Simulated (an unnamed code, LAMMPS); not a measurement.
glassy 74SiO2-21Na2O-5TiO2 (mol %): Lowdin charge (valence less population).

Level of theory: Kohn-Sham DFT, PBE, PAW (set soft_2), plane waves, in the unnamed code. Run with cutoff 420 eV, 1×1×1 k-mesh, fixed occupations. One k-point samples the zone, so gaps and level spacings can miss the band edges. Only the Γ point is sampled in the main run, in a cell whose shortest periodic width is 12 Å.

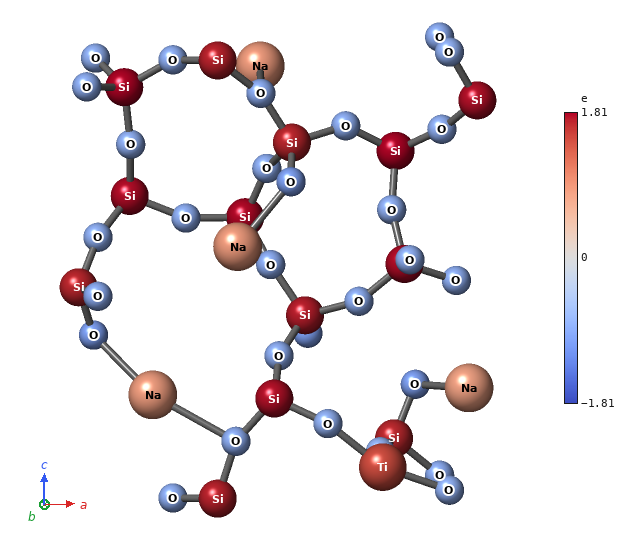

Atoms coloured by Lowdin charge (valence less population). Drawn is a slice 4 Å thick, seen along the normal of the ac plane. Bonds to atoms that aren't drawn are left out.

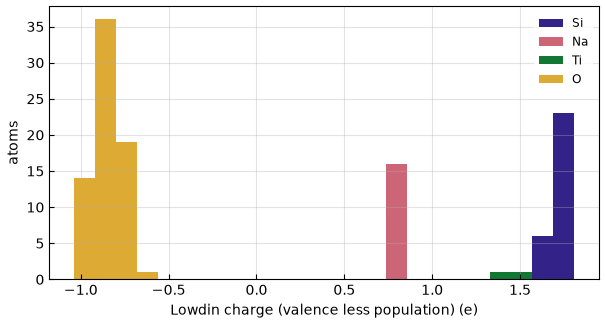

Lowdin charge (valence less population) as a stacked histogram.

**Question.** Describe the result.

Of the Lowdin charge (valence less population) by atom, the largest in size is 1.81 e, on Si12; means by element: Si 1.73, Na 0.81, Ti 1.44, O -0.84. Electrons move towards the most electronegative element, O, which turns negative.

These charges lack the spilled electrons, 0.062 e an atom on average. Lowdin charge (valence less population) by element, in e:

```tsv
element	atoms	mean	spread (r.m.s.)	least	largest
Si	29	1.73	0.06	1.58	1.81
Na	16	0.81	0.01	0.78	0.84
Ti	2	1.44	0.02	1.43	1.46
O	70	-0.84	0.08	-1.04	-0.68
```

The atoms farthest from the mean of their element:

```tsv
atom	x, y, z (Å)	Lowdin charge (valence less population) (e)
O95	11.02, 3.67, 3.59	-1.04
O83	1.73, 3.52, 2.96	-1.02
O62	0.72, 1.88, 4.80	-1.02
O115	0.25, 10.27, 3.43	-1.02
O81	1.07, 6.70, 4.13	-1.01
O72	8.11, 3.40, 10.91	-0.68
O107	3.50, 10.33, 2.96	-1.00
Si10	0.72, 3.30, 4.16	1.58
```

Measured cost of this study's runs, whether or not they are used above (Na16Ti2Si29O70, 117 atoms), on shared hosts:

| program | run | level | k-mesh | cutoff | hardware | runs | wall time |
| --- | --- | --- | --- | --- | --- | --- | --- |
| unnamed code | SCF and DOS | PBE | 1×1×1 | 420 eV | 8 threads of AMD EPYC 9R45 (Zen 5) | 2 | 6.5 to 7.1 s each |
| unnamed code | SCF and DOS | PBE | 1×1×1 | 500 eV | 8 threads of AMD EPYC 9R45 (Zen 5) | 1 | 7.7 s |
| unnamed code | SCF and DOS | r2SCAN | 1×1×1 | 500 eV | 8 threads of AMD EPYC 9R45 (Zen 5) | 1 | 14 s |
| unnamed code | SCF and DOS | PBE+D4 | 1×1×1 | 420 eV | 8 threads of AMD EPYC 9R45 (Zen 5) | 1 | 6.3 s |
| unnamed code | SCF and DOS | PBE, spin-polarised | 1×1×1 | 420 eV | 8 threads of AMD EPYC 9R45 (Zen 5) | 1 | 32 s |
| unnamed code | SCF and DOS | PBE, low-accuracy support functions | 1×1×1 | 420 eV | 8 threads of AMD EPYC 9R45 (Zen 5) | 1 | 45 s |
| unnamed code | SCF and DOS | PBE | 1×1×1 | 930 eV | 8 threads of AMD EPYC 9R45 (Zen 5) | 1 | 21 s |
| unnamed code | SCF and DOS | PBE | 2×2×2 | 420 eV | 8 threads of AMD EPYC 9R45 (Zen 5) | 1 | 60 s |

[Logs are printed without paths, hosts, clocks, repeated set-up lines and the standing remarks that a program may print on its own settings, such as how far it seeks lower states.]

[Hosts, paths, dates, database ids (printed as entryN), source tags and the programs' standing remarks are cut or masked in the printed files.]
